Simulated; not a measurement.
# Molecular dynamics, with input and output: AlNH₆O (part 1 of 3)

The run: molecular dynamics of AlNH₆O. Method and program: RKS B3LYP-D4/def2-SVP.

It belongs to a series of runs on one base structure; here: dynamics from the highest image of the converged band.

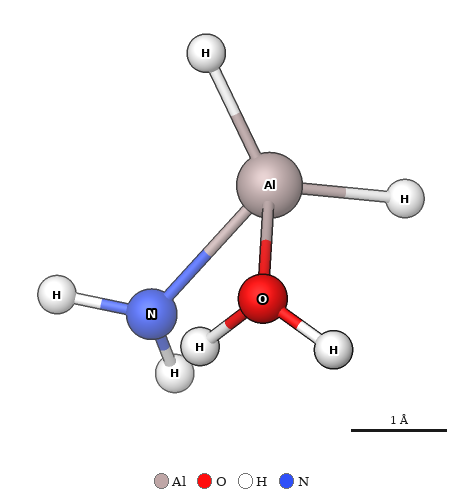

Fig. 1: The starting structure (ball-and-stick view, seen at a tilt). Sticks mark near contacts.

### Input
```yaml
crystal:
  periodic: [false, false, false]
  atoms:
    - { symbol: Al, position_ang: [0.07277, 0.330972, 0.03659] }
    - { symbol: O, position_ang: [-0.186539, -0.015212, 1.926734] }
    - { symbol: H, position_ang: [-1.006138, -0.3592, 2.306399] }
    - { symbol: H, position_ang: [1.475646, -0.234611, -0.433417] }
    - { symbol: H, position_ang: [-1.292926, 0.044796, -0.728038] }
    - { symbol: "N", position_ang: [0.139569, 2.08692, 0.816328] }
    - { symbol: H, position_ang: [1.022706, 2.594482, 0.876921] }
    - { symbol: H, position_ang: [-0.59058, 2.767016, 0.602574] }
    - { symbol: H, position_ang: [-0.137108, 1.110337, 1.865208] }
basis:
  gaussian: { orbitals: def2-SVP }
hamiltonian:
  xc: b3lyp
  dispersion: d4
md:
  timestep: 0.5
  n_steps: 200
  ensemble: nve
  temperature: 100.0
  initial_velocities: maxwell_boltzmann
  seed: 8738
```

Run on 1 thread of Arm Neoverse N1, 24 GiB of memory available, shared host.

Launch command:
```bash
dft run input.yaml --threads 1 --pin off --max-ram 2048MiB --backend cpu --events-out ev --progress --plain --runs-dir out
```

### Output
```
Engine: dft, aarch64-unknown-linux-gnu
Functional definition: B3LYP
  parameter a0 = 0.2
  parameter ax = 0.72
  parameter ac = 0.81
  exchange = (1 - a0 - ax)*slater_x + ax*b88_x + a0*exact_x
  correlation = (1 - ac)*vwn_rpa_c + ac*lyp_c
799 factors; integrals over basis functions are off by at most 3.4e-4 eV
mean field evaluation 1: about -10220.4597 eV, gradient 6.6e1 eV
mean field evaluation 2: about -10207.8861 eV, gradient 9.9e1 eV
mean field evaluation 4: about -10228.8198 eV, gradient 2.1e0 eV
mean field evaluation 8: about -10228.8389 eV, gradient 1.3e-2 eV
mean field -10228.83887770 eV, -375.9028953994 hartree, gradient 1.1e-5 eV, S^2 0.000000; 0 other end points of the search recorded, 0 dependent functions left out
the calculation of the forces begins
reference -10228.83911999 eV, -375.9029043036 hartree; 17, 17 occupied and 59, 59 virtual orbitals, 799 factors
md step     0: t =     0.00 fs  T =   100.0 K  F+E_penalty+E_count = -10229.03846213 eV  E_kin = 0.090482 eV  conserved = -10228.94798013 eV  (23 SCF iters)
these checks for a lower state are left out or cut short: starts, cluster_reference, orbital_swaps, neighbouring_geometries, increment
799 factors; integrals over basis functions are off by at most 3.5e-4 eV
mean field evaluation 16: about -10228.8272 eV, gradient 9.6e-4 eV
mean field -10228.83677602 eV, -375.9028181642 hartree, gradient 3.5e-5 eV, S^2 0.000000; 0 other end points of the search recorded, 0 dependent functions left out
the calculation of the forces begins
reference -10228.83701811 eV, -375.9028270606 hartree; 17, 17 occupied and 59, 59 virtual orbitals, 799 factors
md step     1: t =     0.50 fs  T =    97.7 K  F+E_penalty+E_count = -10229.03638414 eV  E_kin = 0.088434 eV  conserved = -10228.94795011 eV  (25 SCF iters)
[... from here on the SCF iterations and repeated set-up lines of each step are left out, up to the last step ...]
md step     2: t =     1.00 fs  T =    91.5 K  F+E_penalty+E_count = -10229.03066899 eV  E_kin = 0.082809 eV  conserved = -10228.94785983 eV  (24 SCF iters)
md step     3: t =     1.50 fs  T =    82.9 K  F+E_penalty+E_count = -10229.02274080 eV  E_kin = 0.074998 eV  conserved = -10228.94774235 eV  (25 SCF iters)
md step     4: t =     2.00 fs  T =    73.8 K  F+E_penalty+E_count = -10229.01443808 eV  E_kin = 0.066795 eV  conserved = -10228.94764313 eV  (22 SCF iters)
md step     5: t =     2.50 fs  T =    66.0 K  F+E_penalty+E_count = -10229.00731480 eV  E_kin = 0.059718 eV  conserved = -10228.94759713 eV  (21 SCF iters)
md step     6: t =     3.00 fs  T =    60.2 K  F+E_penalty+E_count = -10229.00210599 eV  E_kin = 0.054496 eV  conserved = -10228.94760977 eV  (22 SCF iters)
md step     7: t =     3.50 fs  T =    56.3 K  F+E_penalty+E_count = -10228.99863633 eV  E_kin = 0.050979 eV  conserved = -10228.94765749 eV  (22 SCF iters)
md step     8: t =     4.00 fs  T =    53.6 K  F+E_penalty+E_count = -10228.99617917 eV  E_kin = 0.048476 eV  conserved = -10228.94770336 eV  (21 SCF iters)
md step     9: t =     4.50 fs  T =    51.2 K  F+E_penalty+E_count = -10228.99401941 eV  E_kin = 0.046300 eV  conserved = -10228.94771908 eV  (22 SCF iters)
md step    10: t =     5.00 fs  T =    48.8 K  F+E_penalty+E_count = -10228.99189205 eV  E_kin = 0.044194 eV  conserved = -10228.94769810 eV  (22 SCF iters)
md step    11: t =     5.50 fs  T =    46.9 K  F+E_penalty+E_count = -10228.99009738 eV  E_kin = 0.042443 eV  conserved = -10228.94765395 eV  (22 SCF iters)
md step    12: t =     6.00 fs  T =    46.1 K  F+E_penalty+E_count = -10228.98929828 eV  E_kin = 0.041687 eV  conserved = -10228.94761108 eV  (22 SCF iters)
md step    13: t =     6.50 fs  T =    47.0 K  F+E_penalty+E_count = -10228.99014106 eV  E_kin = 0.042548 eV  conserved = -10228.94759320 eV  (22 SCF iters)
md step    14: t =     7.00 fs  T =    50.0 K  F+E_penalty+E_count = -10228.99288307 eV  E_kin = 0.045269 eV  conserved = -10228.94761407 eV  (25 SCF iters)
md step    15: t =     7.50 fs  T =    54.7 K  F+E_penalty+E_count = -10228.99717521 eV  E_kin = 0.049503 eV  conserved = -10228.94767245 eV  (25 SCF iters)
md step    16: t =     8.00 fs  T =    60.0 K  F+E_penalty+E_count = -10229.00208036 eV  E_kin = 0.054328 eV  conserved = -10228.94775207 eV  (25 SCF iters)
md step    17: t =     8.50 fs  T =    64.7 K  F+E_penalty+E_count = -10229.00633205 eV  E_kin = 0.058506 eV  conserved = -10228.94782575 eV  (24 SCF iters)
md step    18: t =     9.00 fs  T =    67.3 K  F+E_penalty+E_count = -10229.00876603 eV  E_kin = 0.060903 eV  conserved = -10228.94786326 eV  (24 SCF iters)
md step    19: t =     9.50 fs  T =    67.4 K  F+E_penalty+E_count = -10229.00879525 eV  E_kin = 0.060953 eV  conserved = -10228.94784211 eV  (24 SCF iters)
md step    20: t =    10.00 fs  T =    65.2 K  F+E_penalty+E_count = -10229.00675653 eV  E_kin = 0.058998 eV  conserved = -10228.94775846 eV  (25 SCF iters)
md step    21: t =    10.50 fs  T =    62.3 K  F+E_penalty+E_count = -10229.00396121 eV  E_kin = 0.056329 eV  conserved = -10228.94763266 eV  (25 SCF iters)
md step    22: t =    11.00 fs  T =    60.6 K  F+E_penalty+E_count = -10229.00236896 eV  E_kin = 0.054864 eV  conserved = -10228.94750452 eV  (25 SCF iters)
md step    23: t =    11.50 fs  T =    62.5 K  F+E_penalty+E_count = -10229.00397330 eV  E_kin = 0.056558 eV  conserved = -10228.94741547 eV  (24 SCF iters)
md step    24: t =    12.00 fs  T =    69.4 K  F+E_penalty+E_count = -10229.01017059 eV  E_kin = 0.062784 eV  conserved = -10228.94738617 eV  (24 SCF iters)
md step    25: t =    12.50 fs  T =    81.8 K  F+E_penalty+E_count = -10229.02143892 eV  E_kin = 0.074031 eV  conserved = -10228.94740764 eV  (24 SCF iters)
md step    26: t =    13.00 fs  T =    99.5 K  F+E_penalty+E_count = -10229.03747998 eV  E_kin = 0.090032 eV  conserved = -10228.94744828 eV  (23 SCF iters)
md step    27: t =    13.50 fs  T =   121.8 K  F+E_penalty+E_count = -10229.05770345 eV  E_kin = 0.110227 eV  conserved = -10228.94747667 eV  (24 SCF iters)
md step    28: t =    14.00 fs  T =   148.4 K  F+E_penalty+E_count = -10229.08172097 eV  E_kin = 0.134239 eV  conserved = -10228.94748215 eV  (24 SCF iters)
md step    29: t =    14.50 fs  T =   179.1 K  F+E_penalty+E_count = -10229.10953382 eV  E_kin = 0.162049 eV  conserved = -10228.94748485 eV  (24 SCF iters)
md step    30: t =    15.00 fs  T =   214.1 K  F+E_penalty+E_count = -10229.14126804 eV  E_kin = 0.193738 eV  conserved = -10228.94753023 eV  (23 SCF iters)
md step    31: t =    15.50 fs  T =   252.9 K  F+E_penalty+E_count = -10229.17652450 eV  E_kin = 0.228848 eV  conserved = -10228.94767655 eV  (23 SCF iters)
md step    32: t =    16.00 fs  T =   293.5 K  F+E_penalty+E_count = -10229.21355748 eV  E_kin = 0.265585 eV  conserved = -10228.94797209 eV  (24 SCF iters)
md step    33: t =    16.50 fs  T =   331.8 K  F+E_penalty+E_count = -10229.24863863 eV  E_kin = 0.300219 eV  conserved = -10228.94842010 eV  (24 SCF iters, 3 dispersion substeps)
md step    34: t =    17.00 fs  T =   361.6 K  F+E_penalty+E_count = -10229.27614020 eV  E_kin = 0.327211 eV  conserved = -10228.94892961 eV  (23 SCF iters, 3 dispersion substeps)
md step    35: t =    17.50 fs  T =   376.6 K  F+E_penalty+E_count = -10229.29003805 eV  E_kin = 0.340763 eV  conserved = -10228.94927482 eV  (24 SCF iters, 3 dispersion substeps)
md step    36: t =    18.00 fs  T =   373.7 K  F+E_penalty+E_count = -10229.28728503 eV  E_kin = 0.338142 eV  conserved = -10228.94914334 eV  (23 SCF iters, 3 dispersion substeps)
md step    37: t =    18.50 fs  T =   357.8 K  F+E_penalty+E_count = -10229.27213393 eV  E_kin = 0.323769 eV  conserved = -10228.94836514 eV  (24 SCF iters, 3 dispersion substeps)
md step    38: t =    19.00 fs  T =   343.4 K  F+E_penalty+E_count = -10229.25798229 eV  E_kin = 0.310741 eV  conserved = -10228.94724154 eV  (24 SCF iters, 3 dispersion substeps)
md step    39: t =    19.50 fs  T =   349.1 K  F+E_penalty+E_count = -10229.26237234 eV  E_kin = 0.315829 eV  conserved = -10228.94654377 eV  (24 SCF iters, 3 dispersion substeps)
md step    40: t =    20.00 fs  T =   385.6 K  F+E_penalty+E_count = -10229.29575677 eV  E_kin = 0.348874 eV  conserved = -10228.94688298 eV  (24 SCF iters, 3 dispersion substeps)
md step    41: t =    20.50 fs  T =   447.5 K  F+E_penalty+E_count = -10229.35297555 eV  E_kin = 0.404916 eV  conserved = -10228.94805917 eV  (24 SCF iters, 3 dispersion substeps)
md step    42: t =    21.00 fs  T =   516.0 K  F+E_penalty+E_count = -10229.41616376 eV  E_kin = 0.466886 eV  conserved = -10228.94927776 eV  (26 SCF iters, 3 dispersion substeps)
md step    43: t =    21.50 fs  T =   570.6 K  F+E_penalty+E_count = -10229.46619274 eV  E_kin = 0.516281 eV  conserved = -10228.94991144 eV  (26 SCF iters, 3 dispersion substeps)
md step    44: t =    22.00 fs  T =   599.4 K  F+E_penalty+E_count = -10229.49219529 eV  E_kin = 0.542337 eV  conserved = -10228.94985829 eV  (27 SCF iters, 3 dispersion substeps)
md step    45: t =    22.50 fs  T =   601.6 K  F+E_penalty+E_count = -10229.49371389 eV  E_kin = 0.544365 eV  conserved = -10228.94934875 eV  (25 SCF iters, 3 dispersion substeps)
md step    46: t =    23.00 fs  T =   584.7 K  F+E_penalty+E_count = -10229.47768674 eV  E_kin = 0.529028 eV  conserved = -10228.94865837 eV  (26 SCF iters, 3 dispersion substeps)
md step    47: t =    23.50 fs  T =   559.6 K  F+E_penalty+E_count = -10229.45435489 eV  E_kin = 0.506375 eV  conserved = -10228.94797994 eV  (27 SCF iters, 3 dispersion substeps)
md step    48: t =    24.00 fs  T =   537.9 K  F+E_penalty+E_count = -10229.43416595 eV  E_kin = 0.486742 eV  conserved = -10228.94742364 eV  (27 SCF iters, 3 dispersion substeps)
md step    49: t =    24.50 fs  T =   529.2 K  F+E_penalty+E_count = -10229.42586889 eV  E_kin = 0.478816 eV  conserved = -10228.94705302 eV  (27 SCF iters, 3 dispersion substeps)
md step    50: t =    25.00 fs  T =   539.8 K  F+E_penalty+E_count = -10229.43535477 eV  E_kin = 0.488441 eV  conserved = -10228.94691425 eV  (24 SCF iters, 3 dispersion substeps)
md step    51: t =    25.50 fs  T =   572.2 K  F+E_penalty+E_count = -10229.46483337 eV  E_kin = 0.517783 eV  conserved = -10228.94705077 eV  (24 SCF iters, 3 dispersion substeps)
md step    52: t =    26.00 fs  T =   624.0 K  F+E_penalty+E_count = -10229.51213887 eV  E_kin = 0.564635 eV  conserved = -10228.94750338 eV  (23 SCF iters, 3 dispersion substeps)
md step    53: t =    26.50 fs  T =   687.3 K  F+E_penalty+E_count = -10229.57019747 eV  E_kin = 0.621912 eV  conserved = -10228.94828519 eV  (22 SCF iters, 3 dispersion substeps)
md step    54: t =    27.00 fs  T =   749.0 K  F+E_penalty+E_count = -10229.62705940 eV  E_kin = 0.677736 eV  conserved = -10228.94932312 eV  (23 SCF iters, 3 dispersion substeps)
md step    55: t =    27.50 fs  T =   792.5 K  F+E_penalty+E_count = -10229.66740975 eV  E_kin = 0.717048 eV  conserved = -10228.95036171 eV  (24 SCF iters, 3 dispersion substeps)
md step    56: t =    28.00 fs  T =   802.4 K  F+E_penalty+E_count = -10229.67689786 eV  E_kin = 0.726002 eV  conserved = -10228.95089608 eV  (23 SCF iters, 3 dispersion substeps)
md step    57: t =    28.50 fs  T =   773.2 K  F+E_penalty+E_count = -10229.64991861 eV  E_kin = 0.699593 eV  conserved = -10228.95032558 eV  (23 SCF iters, 3 dispersion substeps)
md step    58: t =    29.00 fs  T =   717.8 K  F+E_penalty+E_count = -10229.59797053 eV  E_kin = 0.649441 eV  conserved = -10228.94852960 eV  (24 SCF iters, 3 dispersion substeps)
md step    59: t =    29.50 fs  T =   667.1 K  F+E_penalty+E_count = -10229.55006469 eV  E_kin = 0.603571 eV  conserved = -10228.94649335 eV  (24 SCF iters, 3 dispersion substeps)
md step    60: t =    30.00 fs  T =   653.6 K  F+E_penalty+E_count = -10229.53727155 eV  E_kin = 0.591429 eV  conserved = -10228.94584251 eV  (24 SCF iters, 3 dispersion substeps)
md step    61: t =    30.50 fs  T =   687.6 K  F+E_penalty+E_count = -10229.56930588 eV  E_kin = 0.622154 eV  conserved = -10228.94715190 eV  (24 SCF iters, 3 dispersion substeps)
md step    62: t =    31.00 fs  T =   748.5 K  F+E_penalty+E_count = -10229.62647086 eV  E_kin = 0.677214 eV  conserved = -10228.94925725 eV  (23 SCF iters, 3 dispersion substeps)
md step    63: t =    31.50 fs  T =   801.8 K  F+E_penalty+E_count = -10229.67609995 eV  E_kin = 0.725454 eV  conserved = -10228.95064639 eV  (24 SCF iters, 3 dispersion substeps)
md step    64: t =    32.00 fs  T =   822.4 K  F+E_penalty+E_count = -10229.69489111 eV  E_kin = 0.744095 eV  conserved = -10228.95079601 eV  (24 SCF iters, 3 dispersion substeps)
md step    65: t =    32.50 fs  T =   804.5 K  F+E_penalty+E_count = -10229.67795326 eV  E_kin = 0.727887 eV  conserved = -10228.95006635 eV  (24 SCF iters, 3 dispersion substeps)
md step    66: t =    33.00 fs  T =   757.7 K  F+E_penalty+E_count = -10229.63456147 eV  E_kin = 0.685543 eV  conserved = -10228.94901885 eV  (24 SCF iters, 3 dispersion substeps)
md step    67: t =    33.50 fs  T =   698.4 K  F+E_penalty+E_count = -10229.57994950 eV  E_kin = 0.631912 eV  conserved = -10228.94803731 eV  (23 SCF iters, 3 dispersion substeps)
md step    68: t =    34.00 fs  T =   643.0 K  F+E_penalty+E_count = -10229.52913889 eV  E_kin = 0.581840 eV  conserved = -10228.94729888 eV  (24 SCF iters, 3 dispersion substeps)
md step    69: t =    34.50 fs  T =   604.4 K  F+E_penalty+E_count = -10229.49377030 eV  E_kin = 0.546908 eV  conserved = -10228.94686244 eV  (23 SCF iters, 3 dispersion substeps)
md step    70: t =    35.00 fs  T =   590.3 K  F+E_penalty+E_count = -10229.48083712 eV  E_kin = 0.534088 eV  conserved = -10228.94674914 eV  (24 SCF iters, 3 dispersion substeps)
md step    71: t =    35.50 fs  T =   602.5 K  F+E_penalty+E_count = -10229.49216296 eV  E_kin = 0.545180 eV  conserved = -10228.94698248 eV  (24 SCF iters, 3 dispersion substeps)
md step    72: t =    36.00 fs  T =   637.1 K  F+E_penalty+E_count = -10229.52401733 eV  E_kin = 0.576430 eV  conserved = -10228.94758762 eV  (24 SCF iters, 3 dispersion substeps)
md step    73: t =    36.50 fs  T =   683.4 K  F+E_penalty+E_count = -10229.56689009 eV  E_kin = 0.618344 eV  conserved = -10228.94854632 eV  (23 SCF iters, 3 dispersion substeps)
md step    74: t =    37.00 fs  T =   725.5 K  F+E_penalty+E_count = -10229.60612673 eV  E_kin = 0.656424 eV  conserved = -10228.94970243 eV  (23 SCF iters, 3 dispersion substeps)
md step    75: t =    37.50 fs  T =   745.1 K  F+E_penalty+E_count = -10229.62481766 eV  E_kin = 0.674171 eV  conserved = -10228.95064672 eV  (23 SCF iters, 3 dispersion substeps)
md step    76: t =    38.00 fs  T =   729.1 K  F+E_penalty+E_count = -10229.61042156 eV  E_kin = 0.659696 eV  conserved = -10228.95072525 eV  (23 SCF iters, 3 dispersion substeps)
md step    77: t =    38.50 fs  T =   679.7 K  F+E_penalty+E_count = -10229.56441731 eV  E_kin = 0.614976 eV  conserved = -10228.94944083 eV  (23 SCF iters, 3 dispersion substeps)
md step    78: t =    39.00 fs  T =   620.3 K  F+E_penalty+E_count = -10229.50854132 eV  E_kin = 0.561298 eV  conserved = -10228.94724299 eV  (23 SCF iters, 3 dispersion substeps)
md step    79: t =    39.50 fs  T =   586.8 K  F+E_penalty+E_count = -10229.47672658 eV  E_kin = 0.530987 eV  conserved = -10228.94573978 eV  (24 SCF iters, 3 dispersion substeps)
md step    80: t =    40.00 fs  T =   602.5 K  F+E_penalty+E_count = -10229.49140286 eV  E_kin = 0.545129 eV  conserved = -10228.94627392 eV  (24 SCF iters, 3 dispersion substeps)
md step    81: t =    40.50 fs  T =   659.0 K  F+E_penalty+E_count = -10229.54462891 eV  E_kin = 0.596307 eV  conserved = -10228.94832222 eV  (24 SCF iters, 3 dispersion substeps)
md step    82: t =    41.00 fs  T =   724.1 K  F+E_penalty+E_count = -10229.60538944 eV  E_kin = 0.655206 eV  conserved = -10228.95018386 eV  (23 SCF iters, 3 dispersion substeps)
md step    83: t =    41.50 fs  T =   766.1 K  F+E_penalty+E_count = -10229.64398074 eV  E_kin = 0.693160 eV  conserved = -10228.95082069 eV  (24 SCF iters, 3 dispersion substeps)
md step    84: t =    42.00 fs  T =   771.3 K  F+E_penalty+E_count = -10229.64823119 eV  E_kin = 0.697877 eV  conserved = -10228.95035434 eV  (22 SCF iters, 3 dispersion substeps)
md step    85: t =    42.50 fs  T =   744.6 K  F+E_penalty+E_count = -10229.62311245 eV  E_kin = 0.673728 eV  conserved = -10228.94938397 eV  (22 SCF iters, 3 dispersion substeps)
md step    86: t =    43.00 fs  T =   700.7 K  F+E_penalty+E_count = -10229.58236081 eV  E_kin = 0.633969 eV  conserved = -10228.94839207 eV  (23 SCF iters, 3 dispersion substeps)
md step    87: t =    43.50 fs  T =   655.8 K  F+E_penalty+E_count = -10229.54097052 eV  E_kin = 0.593362 eV  conserved = -10228.94760895 eV  (23 SCF iters, 3 dispersion substeps)
md step    88: t =    44.00 fs  T =   623.4 K  F+E_penalty+E_count = -10229.51119378 eV  E_kin = 0.564088 eV  conserved = -10228.94710602 eV  (24 SCF iters, 3 dispersion substeps)
md step    89: t =    44.50 fs  T =   612.4 K  F+E_penalty+E_count = -10229.50102655 eV  E_kin = 0.554121 eV  conserved = -10228.94690519 eV  (24 SCF iters, 3 dispersion substeps)
md step    90: t =    45.00 fs  T =   626.2 K  F+E_penalty+E_count = -10229.51362832 eV  E_kin = 0.566594 eV  conserved = -10228.94703479 eV  (24 SCF iters, 3 dispersion substeps)
md step    91: t =    45.50 fs  T =   662.3 K  F+E_penalty+E_count = -10229.54682294 eV  E_kin = 0.599292 eV  conserved = -10228.94753119 eV  (24 SCF iters, 3 dispersion substeps)
md step    92: t =    46.00 fs  T =   712.0 K  F+E_penalty+E_count = -10229.59265640 eV  E_kin = 0.644262 eV  conserved = -10228.94839410 eV  (23 SCF iters, 3 dispersion substeps)
md step    93: t =    46.50 fs  T =   760.6 K  F+E_penalty+E_count = -10229.63769833 eV  E_kin = 0.688198 eV  conserved = -10228.94950047 eV  (24 SCF iters, 3 dispersion substeps)
md step    94: t =    47.00 fs  T =   790.1 K  F+E_penalty+E_count = -10229.66536609 eV  E_kin = 0.714865 eV  conserved = -10228.95050125 eV  (24 SCF iters, 3 dispersion substeps)
md step    95: t =    47.50 fs  T =   785.6 K  F+E_penalty+E_count = -10229.66165080 eV  E_kin = 0.710843 eV  conserved = -10228.95080759 eV  (23 SCF iters, 3 dispersion substeps)
md step    96: t =    48.00 fs  T =   745.0 K  F+E_penalty+E_count = -10229.62398115 eV  E_kin = 0.674091 eV  conserved = -10228.94989024 eV  (23 SCF iters, 3 dispersion substeps)
md step    97: t =    48.50 fs  T =   685.6 K  F+E_penalty+E_count = -10229.56828460 eV  E_kin = 0.620330 eV  conserved = -10228.94795482 eV  (24 SCF iters, 3 dispersion substeps)
md step    98: t =    49.00 fs  T =   639.2 K  F+E_penalty+E_count = -10229.52469294 eV  E_kin = 0.578396 eV  conserved = -10228.94629723 eV  (23 SCF iters, 3 dispersion substeps)
md step    99: t =    49.50 fs  T =   632.0 K  F+E_penalty+E_count = -10229.51814050 eV  E_kin = 0.571836 eV  conserved = -10228.94630464 eV  (24 SCF iters, 3 dispersion substeps)
md step   100: t =    50.00 fs  T =   663.9 K  F+E_penalty+E_count = -10229.54864486 eV  E_kin = 0.600750 eV  conserved = -10228.94789504 eV  (26 SCF iters, 3 dispersion substeps)
md step   101: t =    50.50 fs  T =   710.3 K  F+E_penalty+E_count = -10229.59234802 eV  E_kin = 0.642680 eV  conserved = -10228.94966847 eV  (27 SCF iters, 3 dispersion substeps)
md step   102: t =    51.00 fs  T =   741.5 K  F+E_penalty+E_count = -10229.62138802 eV  E_kin = 0.670890 eV  conserved = -10228.95049779 eV  (24 SCF iters, 3 dispersion substeps)
md step   103: t =    51.50 fs  T =   741.3 K  F+E_penalty+E_count = -10229.62101646 eV  E_kin = 0.670727 eV  conserved = -10228.95028926 eV  (27 SCF iters, 3 dispersion substeps)
md step   104: t =    52.00 fs  T =   710.4 K  F+E_penalty+E_count = -10229.59228157 eV  E_kin = 0.642762 eV  conserved = -10228.94951990 eV  (27 SCF iters, 3 dispersion substeps)
```

Cost: the B3LYP-D4/def2-SVP dynamics run behind this (9 atoms in its input) took 12 min on one thread of Arm Neoverse N1. The machine was shared with other jobs. The program was a development build.
